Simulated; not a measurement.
C$_{2}$H$_{8}$BrNSi: nudged elastic band

- system: C$_{2}$H$_{8}$BrNSi, SMILES CC(N)[SiH2]Br
- method: RKS PBE0/def2-SVP

One setting was made poor on purpose. It belongs to a series of runs on one base structure; here: band between the two ends.

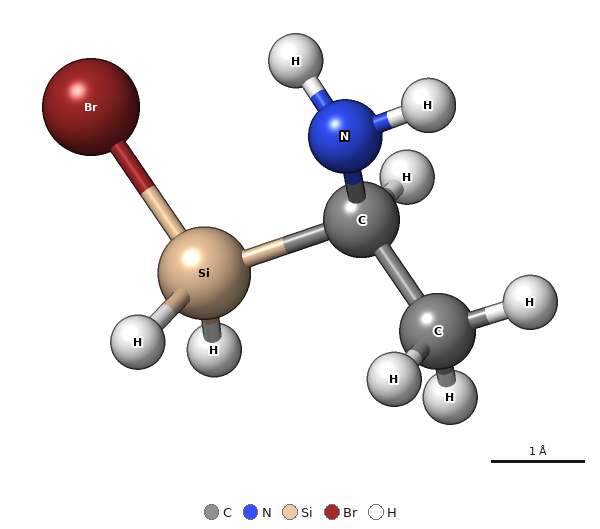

Fig. 1: The starting structure (ball-and-stick view, seen at a tilt). Bond lengths as drawn: Br–Si 2.24 Å, C–C 1.53 Å, C–H 1.10 to 1.11 Å, C–N 1.45 Å, C–Si 1.89 Å, H–N 1.02 Å and H–Si 1.49 Å.

Input
```yaml
crystal:
  periodic: [false, false, false]
  atoms:
    - { symbol: C, position_ang: [-1.395805, 0.192361, -0.573154] }
    - { symbol: C, position_ang: [-0.083824, -0.430328, -0.104627] }
    - { symbol: "N", position_ang: [-0.200455, -0.86493, 1.276203] }
    - { symbol: Si, position_ang: [1.29301, 0.863231, -0.215255] }
    - { symbol: Br, position_ang: [3.186676, -0.041952, 0.575624] }
    - { symbol: H, position_ang: [-2.210595, -0.550899, -0.532174] }
    - { symbol: H, position_ang: [-1.335266, 0.549759, -1.613076] }
    - { symbol: H, position_ang: [-1.687635, 1.032467, 0.07647] }
    - { symbol: H, position_ang: [0.185216, -1.2421, -0.818378] }
    - { symbol: H, position_ang: [0.664774, -1.29603, 1.597639] }
    - { symbol: H, position_ang: [-0.932776, -1.568018, 1.37033] }
    - { symbol: H, position_ang: [1.547359, 1.254671, -1.632718] }
    - { symbol: H, position_ang: [0.989621, 2.067068, 0.607815] }
basis:
  gaussian: { orbitals: def2-SVP }
hamiltonian:
  xc: pbe0
neb:
  order_check: false
  images: 5
  f_tol: 0.05
  max_iterations: 60
  initial_path: linear
  final_atoms:
    - { symbol: C, position_ang: [-1.43224615, 0.10761822, -0.64344482] }
    - { symbol: C, position_ang: [-0.10732782, -0.4893253, -0.18332359] }
    - { symbol: "N", position_ang: [-0.2705991, -1.15199831, 1.10471055] }
    - { symbol: Si, position_ang: [1.26427437, 0.8312404, -0.17169898] }
    - { symbol: Br, position_ang: [3.15191723, -0.13440457, 0.56084551] }
    - { symbol: H, position_ang: [-2.21068238, -0.67136426, -0.63802318] }
    - { symbol: H, position_ang: [-1.36375, 0.52726889, -1.65902829] }
    - { symbol: H, position_ang: [-1.76821225, 0.91379864, 0.03071778] }
    - { symbol: H, position_ang: [0.19749101, -1.2579364, -0.91676406] }
    - { symbol: H, position_ang: [0.60566056, -1.57423312, 1.40893372] }
    - { symbol: H, position_ang: [-0.53218843, -0.47878204, 1.82487057] }
    - { symbol: H, position_ang: [1.56137162, 1.43228558, -1.50685694] }
    - { symbol: H, position_ang: [0.92459132, 1.91113227, 0.80376072] }
```

Command:
```bash
dft run input.yaml --threads 2 --pin off --max-ram 3072MiB --backend cpu --events-out ev --progress --plain --runs-dir out
```

Output
```
Engine: dft, x86_64-unknown-linux-gnu
Functional definition: PBE0
  parameter a = 0.25
  parameter kappa = 0.804
  parameter beta = 0.06672455060314922
  exchange = (1 - a)*pbe_x(kappa = kappa, mu = beta*pi^2/3) + a*exact_x
  correlation = pbe_c(beta = beta)
1434 factors; integrals over basis functions are off by at most 4.1e-4 eV
mean field evaluation 1: about -81583.5952 eV, gradient 5.3e1 eV
mean field evaluation 2: about -81579.0135 eV, gradient 6.9e1 eV
mean field evaluation 4: about -81590.1815 eV, gradient 2.4e0 eV
mean field evaluation 8: about -81590.2141 eV, gradient 9.5e-2 eV
mean field evaluation 16: about -81590.2141 eV, gradient 2.7e-5 eV
mean field -81590.21407831 eV, -2998.3850635446 hartree, gradient 2.7e-5 eV, S^2 0.000000; 0 other end points of the search recorded, 0 dependent functions left out
the calculation of the forces begins
reference -81590.21410698 eV, -2998.3850645981 hartree; 38, 38 occupied and 94, 94 virtual orbitals, 1434 factors
1434 factors; integrals over basis functions are off by at most 4.3e-4 eV
mean field evaluation 32: about -81590.2116 eV, gradient 4.8e-5 eV
mean field -81590.21161448 eV, -2998.3849730002 hartree, gradient 4.8e-5 eV, S^2 0.000000; 0 other end points of the search recorded, 0 dependent functions left out
[... from here on the field's lines of each further geometry are left out, up to the last ...]
NEB iter   1: max|band force component| = 5.355e1 eV/Å  barrier→ = 8.1750 eV  barrier← = 8.1726 eV  Δτ_max = 0.1978 Å  (177 SCF iters)
NEB iter   2: max|band force component| = 5.496e0 eV/Å  barrier→ = 0.5172 eV  barrier← = 0.5147 eV  Δτ_max = 0.1438 Å  (140 SCF iters)
NEB iter   3: max|band force component| = 3.601e0 eV/Å  barrier→ = 0.3476 eV  barrier← = 0.3451 eV  Δτ_max = 0.1078 Å  (127 SCF iters)
NEB iter   4: max|band force component| = 6.021e-1 eV/Å  barrier→ = 0.2199 eV  barrier← = 0.2175 eV  Δτ_max = 0.0749 Å  (129 SCF iters)
NEB iter   5: max|band force component| = 1.723e-1 eV/Å  barrier→ = 0.2106 eV  barrier← = 0.2081 eV  CI = image 3  Δτ_max = 0.0313 Å  (126 SCF iters)
NEB iter   6: max|band force component| = 1.339e-1 eV/Å  barrier→ = 0.2054 eV  barrier← = 0.2029 eV  CI = image 3  Δτ_max = 0.0124 Å  (120 SCF iters)
NEB iter   7: max|band force component| = 9.900e-2 eV/Å  barrier→ = 0.2049 eV  barrier← = 0.2025 eV  CI = image 3  Δτ_max = 0.0395 Å  (110 SCF iters)
the calculation of the forces begins
reference -81590.19503135 eV, -2998.3843635815 hartree; 38, 38 occupied and 94, 94 virtual orbitals, 1434 factors
1434 factors; integrals over basis functions are off by at most 4.2e-4 eV
mean field -81590.00968455 eV, -2998.3775522124 hartree, gradient 7.2e-5 eV, S^2 0.000000; 1 other end points of the search recorded, 0 dependent functions left out
the calculation of the forces begins
reference -81590.00971280 eV, -2998.3775532506 hartree; 38, 38 occupied and 94, 94 virtual orbitals, 1434 factors
NEB iter   8: max|band force component| = 4.951e-2 eV/Å  barrier→ = 0.2044 eV  barrier← = 0.2019 eV  CI = image 3  Δτ_max = 0.0000 Å  (250 SCF iters)
```

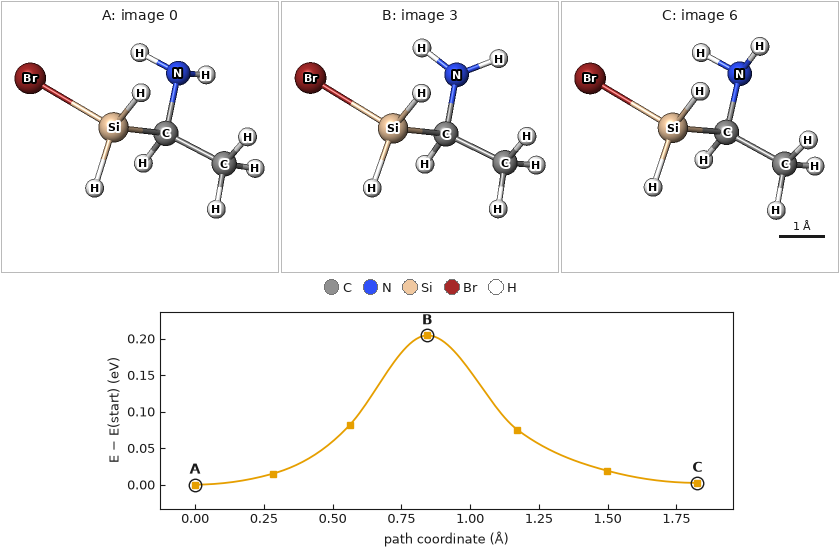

Fig. 2: Images of the last band (counted from 0; ball-and-stick, seen at a tilt) above the energy along the path; the line is a cubic interpolation that uses the forces. The highest image is number 3, 0.204 eV above the start and 0.202 eV above the end (the climbing image); the end lies 0.002 eV above the start. The path is 1.83 Å long. The band converged in 8 iterations.

```
Total energy: -81590.00971280 eV, -2998.3775532506 hartree
Atom 0 at    -1.392314     0.110692    -0.601441 Å, force    -0.004996     0.008880     0.004733 eV/Å
Atom 1 at    -0.054478    -0.483509    -0.176983 Å, force    -0.002214    -0.013668     0.010026 eV/Å
Atom 2 at    -0.142332    -1.016521     1.151444 Å, force     0.002934     0.011168    -0.029022 eV/Å
Atom 3 at     1.283352     0.863274    -0.224913 Å, force    -0.003465     0.010534     0.001755 eV/Å
Atom 4 at     3.187612    -0.003545     0.587598 Å, force     0.000731     0.001384     0.000562 eV/Å
Atom 5 at    -2.180137    -0.660199    -0.552686 Å, force    -0.000720    -0.001416     0.000598 eV/Å
Atom 6 at    -1.363051     0.489829    -1.633931 Å, force     0.000345    -0.001865    -0.001971 eV/Å
Atom 7 at    -1.694680     0.937249     0.063014 Å, force     0.000770    -0.000059     0.000009 eV/Å
Atom 8 at     0.217115    -1.260231    -0.925443 Å, force    -0.004626    -0.000184    -0.005140 eV/Å
Atom 9 at     0.678812    -1.367079     1.618466 Å, force    -0.014823    -0.004200     0.023897 eV/Å
Atom 10 at    -1.014502    -1.007477     1.654523 Å, force     0.020263    -0.008781    -0.003982 eV/Å
Atom 11 at     1.590252     1.358048    -1.602389 Å, force     0.002954    -0.005165    -0.002047 eV/Å
Atom 12 at     0.904650     2.004770     0.657440 Å, force     0.002847     0.003372     0.000582 eV/Å
Dipole moment:    -0.478008    -0.032841    -0.020540 e Å
this run last wrote the band of iteration 8 to [file]
```

The last band as extended XYZ (Å, eV, eV/Å)
```
13
Properties=species:S:1:pos:R:3:forces:R:3 image=0 energy=-81590.21408
C    -1.3958    0.1924   -0.5732   -0.0014   0.0013   0.0015
C    -0.0838   -0.4303   -0.1046    0.0010   0.0010   0.0020
N    -0.2005   -0.8649    1.2762   -0.0042  -0.0028   0.0026
Si    1.2930    0.8632   -0.2153    0.0027   0.0013  -0.0027
Br    3.1867   -0.0420    0.5756   -0.0015   0.0007   0.0008
H    -2.2106   -0.5509   -0.5322   -0.0005   0.0009  -0.0018
H    -1.3353    0.5498   -1.6131   -0.0006   0.0009   0.0003
H    -1.6876    1.0325    0.0765    0.0011  -0.0003   0.0005
H     0.1852   -1.2421   -0.8184    0.0018  -0.0010  -0.0001
H     0.6648   -1.2960    1.5976    0.0026   0.0011  -0.0010
H    -0.9328   -1.5680    1.3703   -0.0004  -0.0016  -0.0003
H     1.5474    1.2547   -1.6327    0.0005  -0.0011  -0.0012
H     0.9896    2.0671    0.6078   -0.0010  -0.0004  -0.0006
13
Properties=species:S:1:pos:R:3:forces:R:3 image=1 energy=-81590.19914
C    -1.3904    0.1560   -0.5868   -0.0010   0.0119   0.0021
C    -0.0654   -0.4403   -0.1261   -0.0038   0.0091   0.0261
N    -0.1578   -0.8283    1.2726   -0.0085   0.0169   0.0095
Si    1.2965    0.8724   -0.2187   -0.0012   0.0030  -0.0020
Br    3.2009   -0.0224    0.5570    0.0040  -0.0003  -0.0024
H    -2.1887   -0.6053   -0.5400   -0.0011   0.0121   0.0038
H    -1.3457    0.5160   -1.6261    0.0068   0.0001  -0.0011
H    -1.6939    0.9902    0.0652   -0.0012   0.0137  -0.0044
H     0.1973   -1.2702   -0.8197    0.0006   0.0007   0.0232
H     0.6438   -1.3869    1.5580   -0.0007   0.0238   0.0056
H    -0.9970   -1.3764    1.4516    0.0019  -0.0883  -0.0399
H     1.5682    1.3241   -1.6162   -0.0094  -0.0180  -0.0082
H     0.9527    2.0363    0.6440    0.0138   0.0155  -0.0121
13
Properties=species:S:1:pos:R:3:forces:R:3 image=2 energy=-81590.13195
C    -1.3922    0.1245   -0.5971   -0.0030   0.0190  -0.0105
C    -0.0548   -0.4644   -0.1663   -0.0229   0.0296   0.0752
N    -0.1137   -0.8471    1.2298    0.0515   0.2882   0.1680
Si    1.2898    0.8683   -0.2239    0.0138   0.0181  -0.0135
Br    3.1915   -0.0124    0.5757    0.0173  -0.0022  -0.0148
H    -2.1817   -0.6460   -0.5512    0.0021   0.0117   0.0087
H    -1.3634    0.5032   -1.6299   -0.0019  -0.0032  -0.0077
H    -1.6941    0.9475    0.0704    0.0009   0.0164  -0.0067
H     0.2022   -1.2813   -0.8768   -0.0190  -0.0587   0.1022
H     0.6482   -1.4294    1.5582   -0.0577  -0.0747  -0.0886
H    -1.0156   -1.1656    1.5664    0.0094  -0.2457  -0.1690
H     1.5943    1.3632   -1.6012    0.0060  -0.0127  -0.0193
H     0.9099    2.0049    0.6604    0.0036   0.0140  -0.0239
13
Properties=species:S:1:pos:R:3:forces:R:3 image=3 energy=-81590.00968
C    -1.3923    0.1107   -0.6014   -0.0050   0.0089   0.0047
C    -0.0545   -0.4835   -0.1770   -0.0022  -0.0137   0.0100
N    -0.1423   -1.0165    1.1514    0.0029   0.0112  -0.0290
Si    1.2834    0.8633   -0.2249   -0.0035   0.0105   0.0018
Br    3.1876   -0.0035    0.5876    0.0007   0.0014   0.0006
H    -2.1801   -0.6602   -0.5527   -0.0007  -0.0014   0.0006
H    -1.3631    0.4898   -1.6339    0.0003  -0.0019  -0.0020
H    -1.6947    0.9372    0.0630    0.0008  -0.0001   0.0000
H     0.2171   -1.2602   -0.9254   -0.0046  -0.0002  -0.0051
H     0.6788   -1.3671    1.6185   -0.0148  -0.0042   0.0239
H    -1.0145   -1.0075    1.6545    0.0203  -0.0088  -0.0040
H     1.5903    1.3580   -1.6024    0.0030  -0.0052  -0.0020
H     0.9046    2.0048    0.6574    0.0028   0.0034   0.0006
13
Properties=species:S:1:pos:R:3:forces:R:3 image=4 energy=-81590.13890
C    -1.3963    0.0906   -0.6068   -0.0055  -0.0146  -0.0065
C    -0.0607   -0.5028   -0.1727   -0.0104  -0.0173   0.0084
N    -0.2022   -1.1943    1.0961   -0.0366  -0.2186  -0.0806
Si    1.2724    0.8552   -0.2080   -0.0128  -0.0004   0.0231
Br    3.1785    0.0045    0.6113   -0.0068  -0.0041   0.0234
H    -2.1806   -0.6825   -0.5613   -0.0025  -0.0139  -0.0127
H    -1.3598    0.4752   -1.6373    0.0004   0.0029   0.0017
H    -1.7064    0.9191    0.0534   -0.0085  -0.0175   0.0015
H     0.2429   -1.2430   -0.9393    0.0209   0.0245  -0.0286
H     0.6695   -1.3177    1.6046   -0.0113   0.0391  -0.0308
H    -0.9044   -0.7882    1.7041    0.0947   0.2297   0.0598
H     1.5685    1.3392   -1.5914   -0.0210  -0.0106   0.0204
H     0.8988    2.0099    0.6619   -0.0005   0.0008   0.0209
13
Properties=species:S:1:pos:R:3:forces:R:3 image=5 energy=-81590.19500
C    -1.4093    0.0650   -0.6353   -0.0050  -0.0041  -0.0096
C    -0.0746   -0.5068   -0.1733   -0.0067  -0.0064   0.0060
N    -0.2391   -1.1769    1.1096   -0.0020   0.0057  -0.0014
Si    1.2567    0.8544   -0.1940   -0.0059   0.0017   0.0047
Br    3.1536    0.0016    0.6460   -0.0081  -0.0061   0.0092
H    -2.1814   -0.7199   -0.6001   -0.0012  -0.0090  -0.0138
H    -1.3581    0.4560   -1.6628   -0.0013   0.0000  -0.0059
H    -1.7432    0.8876    0.0208   -0.0109  -0.0094  -0.0053
H     0.2507   -1.2626   -0.9129   -0.0008  -0.0050   0.0021
H     0.6601   -1.4085    1.5303   -0.0066  -0.0343  -0.0288
H    -0.7311   -0.5773    1.7697    0.0553   0.0662   0.0216
H     1.5659    1.3538   -1.5681   -0.0008   0.0062   0.0090
H     0.8701    1.9988    0.6848   -0.0061  -0.0055   0.0122
13
Properties=species:S:1:pos:R:3:forces:R:3 image=6 energy=-81590.21161
C    -1.4205    0.0374   -0.6769    0.0040  -0.0021   0.0036
C    -0.0883   -0.4993   -0.1662    0.0023   0.0063  -0.0079
N    -0.2594   -1.1164    1.1432   -0.0021  -0.0027   0.0053
Si    1.2416    0.8632   -0.1782   -0.0048  -0.0023  -0.0005
Br    3.1414   -0.0135    0.6308   -0.0007   0.0002  -0.0006
H    -2.1746   -0.7649   -0.6569   -0.0009  -0.0001  -0.0001
H    -1.3426    0.4194   -1.7066   -0.0002  -0.0004   0.0007
H    -1.7957    0.8581   -0.0421   -0.0010   0.0007  -0.0006
H     0.2559   -1.2857   -0.8624   -0.0001   0.0006  -0.0004
H     0.6225   -1.4988    1.4820    0.0019  -0.0018   0.0005
H    -0.5572   -0.4244    1.8307   -0.0014   0.0019   0.0003
H     1.5494    1.4212   -1.5295    0.0032   0.0008  -0.0010
H     0.8477    1.9689    0.7467   -0.0002  -0.0010   0.0006
```

Key numbers

```tsv
quantity	value
outcome	converged
highest image above the start	0.204 eV
highest image above the end	0.202 eV
hardware	2 threads of Intel Xeon (Sapphire Rapids), 16 GiB of memory available, shared host
wall time	2.9 min (CPU time 5.6 min)
peak memory	0.37 GiB
```

Remarks

A deliberately poor setting: straight start. Whether the highest image is a saddle point, and of what order, was not checked.
